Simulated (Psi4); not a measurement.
Property calculation, with input and output: GaH3

The run: property calculation of GaH3, SMILES [GaH3]. Method and program: M06-L/pcseg-1, RKS (Psi4 1.11).

The geometry comes from this level: PBE0-D4/def2-TZVP.

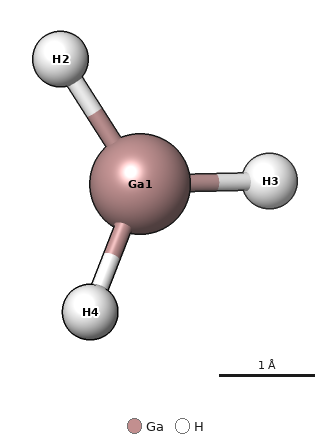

Figure 1. The input geometry (ball-and-stick view, seen at a tilt; atoms are numbered from 1 in the order of the input). Sticks mark near contacts. Bond lengths as drawn: Ga–H 1.57 Å.

Results in brief:

- outcome: converged
- total energy: −1926.330480 hartree
- basis functions: 42
- HOMO: −7.60 eV
- LUMO: −2.05 eV
- dipole moment: 0.00 D
- hardware: 1 thread of Intel Xeon @ 2.60GHz (Ice Lake), 24 GiB of memory available, shared host
- wall time: 7.5 s
- peak memory: 0.84 GiB

The input (run.py):
```python
import psi4

psi4.set_memory(1600000000)
psi4.set_num_threads(1)
psi4.set_output_file('run.log', False)

m = psi4.geometry("""
0 1
Ga     0.02532233    -0.02815692    -0.00869274
H      2.36669300     0.64968784     1.67750988
H     -1.04331779    -2.79263727    -0.01833034
H     -1.24419568     2.05734483    -1.68884824
units au
symmetry c1
""")

psi4.set_options({
    'basis': 'pcseg-1',
    'puream': True,
    'scf_type': 'pk',
    'dft_radial_points': 99,
    'dft_spherical_points': 590,
})

e, wfn = psi4.energy("m06-l", return_wfn=True)
psi4.oeprop(wfn, "DIPOLE", "QUADRUPOLE", "MULLIKEN_CHARGES", "LOWDIN_CHARGES", title="M06-L")
print(f'm06-l energy: {e:.10f} Eh')
```

Launch command:
```bash
python run.py
```

Output:
```
h
    h
    h

    -----------------------------------------------------------------------

    Memory:     1.5 GiB
    Threads:    1
                ecpint, einsums, f̶o̶r̶t̶e̶, gauxc, gcp, g̶d̶m̶a̶, geometric, g̶p̶u̶_̶d̶f̶c̶c̶,
                i̶n̶t̶e̶g̶r̶a̶t̶o̶r̶x̶x̶, i̶p̶i̶, libefp, m̶d̶i̶, m̶p̶2̶d̶, m̶r̶c̶c̶, ooo,
                o̶p̶e̶n̶f̶e̶r̶m̶i̶o̶n̶p̶s̶i̶4̶, pcmsolver, p̶s̶i̶4̶f̶o̶c̶k̶c̶i̶, p̶s̶i̶x̶a̶s̶,
                p̶y̶e̶i̶n̶s̶u̶m̶s̶, r̶e̶s̶p̶, s̶i̶m̶i̶n̶t̶, s̶n̶s̶m̶p̶2̶,
                v̶2̶r̶d̶m̶_̶c̶a̶s̶s̶c̶f̶

   => Loading Basis Set <=

    Name: PCSEG-1
    Role: ORBITAL
    Keyword: BASIS

         ---------------------------------------------------------
                                   SCF
                              RKS Reference
                        1 Threads,   1525 MiB Core
         ---------------------------------------------------------

  ==> Geometry <==

    Molecular point group: c1
    Full point group: C1

    Geometry (in Bohr), charge = 0, multiplicity = 1:

       Center              X                  Y                   Z               Mass
    ------------   -----------------  -----------------  -----------------  -----------------
         GA          -0.000044999598     0.000015882244     0.000050293585    68.925573500000
         H            2.341325670402     0.677860642244     1.686252913585     1.007825032230
         H           -1.068685119598    -2.764464467756    -0.009587306415     1.007825032230
         H           -1.269563009598     2.085517632244    -1.680105206415     1.007825032230

  Running in c1 symmetry.

  Rotational constants: A =      4.53335  B =      4.53309  C =      2.26661 [cm^-1]
  Rotational constants: A = 135906.45343  B = 135898.64251  C =  67951.31418 [MHz]
  Nuclear repulsion =   31.962558418829840

  Charge       = 0
  Multiplicity = 1
  Electrons    = 34
  Nalpha       = 17
  Nbeta        = 17

  ==> Algorithm <==

  SCF Algorithm Type is PK.
  DIIS enabled.
  MOM disabled.
  Fractional occupation disabled.
  Guess Type is SAD.
  Energy threshold   = 1.00e-06
  Density threshold  = 1.00e-06
  Integral threshold = 1.00e-12

  ==> Primary Basis <==

  Basis Set: PCSEG-1
    Blend: PCSEG-1
    Number of shells: 20
    Number of basis functions: 42
    Number of Cartesian functions: 44
    Spherical Harmonics?: true
    Max angular momentum: 2

  ==> DFT Potential <==

   => LibXC <=

    Version 7.1.2

   => Composite Functional: M06-L <=

    M06-L Meta-GGA XC Functional

    Deriv               =              1
    GGA                 =           TRUE
    Meta                =           TRUE

    Exchange Hybrid     =          FALSE
    MP2 Hybrid          =          FALSE

   => Exchange Functionals <=

    1.0000   XC_MGGA_X_M06_L

   => Correlation Functionals <=

    1.0000   XC_MGGA_C_M06_L

   => LibXC Density Thresholds  <==

    XC_MGGA_C_M06_L:  1.00E-12
    XC_MGGA_X_M06_L:  1.00E-15

   => Molecular Quadrature <=

    Radial Scheme          =       TREUTLER
    Pruning Scheme         =           NONE
    Nuclear Scheme         =       TREUTLER

    Blocking Scheme        =         OCTREE
    BS radius alpha        =              1
    Pruning alpha          =              1
    Radial Points          =             99
    Spherical Points       =            590
    Total Points           =         223569
    Total Blocks           =           1657
    Max Points             =            256
    Max Functions          =             42
    Weights Tolerance      =       1.00E-15

  ==> Integral Setup <==

  Using in-core PK algorithm.
   Calculation information:
      Number of atoms:                   4
      Number of AO shells:              20
      Number of primitives:             47
      Number of atomic orbitals:        44
      Number of basis functions:        42

      Integral cutoff                 1.00e-12
      Number of threads:                 1

  Performing in-core PK
  Using 816312 doubles for integral storage.
  We computed 22155 shell quartets total.
  Whereas there are 22155 unique shell quartets.

  ==> DiskJK: Disk-Based J/K Matrices <==

    J tasked:                  Yes
    K tasked:                   No
    wK tasked:                  No
    Memory [MiB]:              541
    Schwarz Cutoff:          1E-12

  Cached 100.0% of DFT collocation blocks in 0.589 [GiB].

  Minimum eigenvalue in the overlap matrix is 2.0876922192E-02.
  Reciprocal condition number of the overlap matrix is 5.6082376957E-03.
    Using symmetric orthogonalization.

  ==> Pre-Iterations <==

  SCF Guess: Superposition of Atomic Densities via on-the-fly atomic UHF (no occupation information).

   -------------------------
    Irrep   Nso     Nmo
   -------------------------
     A         42      42
   -------------------------
    Total      42      42
   -------------------------

  ==> Iterations <==

                        Total Energy        Delta E     RMS |[F,P]|

   @RKS iter SAD: -1922.65737725798431   -1.92266e+03   0.00000e+00
   @RKS iter   1: -1925.67397153431943   -3.01659e+00   2.31904e-02 DIIS/ADIIS
   @RKS iter   2: -1925.31484136334348    3.59130e-01   4.10044e-02 DIIS/ADIIS
   @RKS iter   3: -1926.32280792150982   -1.00797e+00   2.32573e-03 DIIS/ADIIS
   @RKS iter   4: -1926.33004771331161   -7.23979e-03   4.56963e-04 DIIS/ADIIS
   @RKS iter   5: -1926.33046658239664   -4.18869e-04   9.62467e-05 DIIS
   @RKS iter   6: -1926.33047998236430   -1.34000e-05   3.77869e-06 DIIS
   @RKS iter   7: -1926.33048000701729   -2.46530e-08   3.00542e-07 DIIS
  Energy and wave function converged.

  ==> Post-Iterations <==

   Electrons on quadrature grid:
      Ntotal   =   33.9999999925 ; deviation = -7.472e-09

    Orbital Energies [Eh]
    ---------------------

    Doubly Occupied:

       1A   -371.822471     2A    -45.763784     3A    -40.449568
       4A    -40.444558     5A    -40.444558     6A     -5.493668
       7A     -3.756314     8A     -3.741960     9A     -3.741959
      10A     -0.776456    11A     -0.770334    12A     -0.770334
      13A     -0.763281    14A     -0.763280    15A     -0.423876
      16A     -0.279481    17A     -0.279475

    Virtual:

      18A     -0.075256    19A      0.031118    20A      0.083385
      21A      0.083395    22A      0.179936    23A      0.235552
      24A      0.235557    25A      0.249802    26A      0.249806
      27A      0.277626    28A      0.356801    29A      0.356812
      30A      0.363547    31A      0.557519    32A      0.751984
      33A      0.752039    34A      1.884271    35A      1.974312
      36A      2.065466    37A      2.065499    38A      2.166244
      39A      2.166335    40A      2.194041    41A      2.358639
      42A      2.358645

    Final Occupation by Irrep:
              A
    DOCC [    17 ]
    NA   [    17 ]
    NB   [    17 ]

  @RKS Final Energy: -1926.33048000701729

   => Energetics <=

    Nuclear Repulsion Energy =             31.9625584188298397
    One-Electron Energy =               -2749.1527147224078362
    Two-Electron Energy =                 866.9271344192354718
    DFT Exchange-Correlation Energy =     -76.0674581226746227
    Empirical Dispersion Energy =           0.0000000000000000
    VV10 Nonlocal Energy =                  0.0000000000000000
    Total Energy =                      -1926.3304800070172860

Computation Completed

Properties will be evaluated at   0.000000,   0.000000,   0.000000 [a0]

Properties computed using the SCF density matrix

 Multipole Moments:

 ------------------------------------------------------------------------------------
     Multipole            Electronic (a.u.)      Nuclear  (a.u.)        Total (a.u.)
 ------------------------------------------------------------------------------------

 L = 1.  Multiply by 2.5417464519 to convert [e a0] to [Debye]
 Dipole X            :         -0.0025411            0.0016826           -0.0008585
 Dipole Y            :          0.0008902           -0.0005938            0.0002964
 Dipole Z            :          0.0027809           -0.0018805            0.0009004
 Magnitude           :                                                    0.0012789

 ------------------------------------------------------------------------------------

	total time  =          5 seconds =       0.08 minutes

Properties will be evaluated at   0.000000,   0.000000,   0.000000 [a0]

Properties computed using the M06-L density matrix

 Multipole Moments:

 ------------------------------------------------------------------------------------
     Multipole            Electronic (a.u.)      Nuclear  (a.u.)        Total (a.u.)
 ------------------------------------------------------------------------------------

 L = 1.  Multiply by 2.5417464519 to convert [e a0] to [Debye]
 Dipole X            :         -0.0025411            0.0016826           -0.0008585
 Dipole Y            :          0.0008902           -0.0005938            0.0002964
 Dipole Z            :          0.0027809           -0.0018805            0.0009004
 Magnitude           :                                                    0.0012789

 L = 2.  Multiply by 1.3450342976 to convert [e a0^2] to [Debye ang]
 Quadrupole XX       :        -22.7408449            8.2356841          -14.5051608
 Quadrupole XY       :         -2.5282384            1.8937385           -0.6344999
 Quadrupole XZ       :         -8.1322930            6.0913124           -2.0409806
 Quadrupole YY       :        -28.3685937           12.4511426          -15.9174510
 Quadrupole YZ       :          3.1164596           -2.3343408            0.7821188
 Quadrupole ZZ       :        -19.3105454            5.6662944          -13.6442510
 Traceless XX        :          0.7324831           -0.5486896            0.1837935
 Traceless YY        :         -4.8952657            3.6667689           -1.2284968
 Traceless ZZ        :          4.1627826           -3.1180793            1.0447033

 ------------------------------------------------------------------------------------
  Mulliken Charges: (a.u.)
   Center  Symbol    Alpha    Beta     Spin     Total
       1    GA    15.23167 15.23167  0.00000  0.53667
       2     H     0.58944  0.58944  0.00000 -0.17888
       3     H     0.58944  0.58944  0.00000 -0.17889
       4     H     0.58945  0.58945  0.00000 -0.17890

   Total alpha = 17.00000, Total beta = 17.00000, Total charge =  0.00000

  Lowdin Charges: (a.u.)
   Center  Symbol    Alpha    Beta     Spin     Total
       1    GA    15.35148 15.35148  0.00000  0.29703
       2     H     0.54950  0.54950  0.00000 -0.09901
       3     H     0.54951  0.54951  0.00000 -0.09901
       4     H     0.54951  0.54951  0.00000 -0.09902

  Total alpha = 17.00000, Total beta = 17.00000, Total charge =  0.00000
```

Standard output:
```
m06-l energy: -1926.3304800070 Eh
```

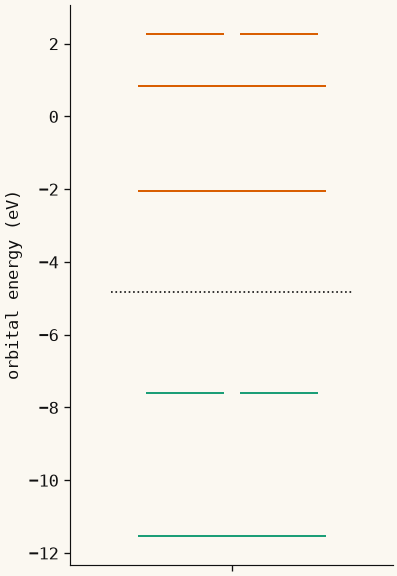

Figure 2. Orbital energies near the frontier; the dotted line parts filled from empty levels, and levels within 0.02 eV of each other stand side by side. Highest filled −7.60 eV, lowest empty −2.05 eV, 5.55 eV apart.

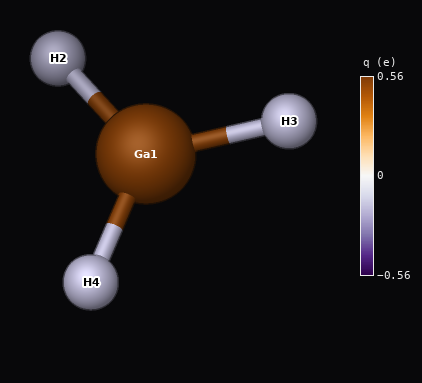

Figure 3. Mulliken charges, as the colour of each atom (ball-and-stick view, seen at a tilt; atoms are numbered from 1 in the order of the input; Mulliken charges depend strongly on the basis). By element: Ga +0.54 and H −0.18 e.
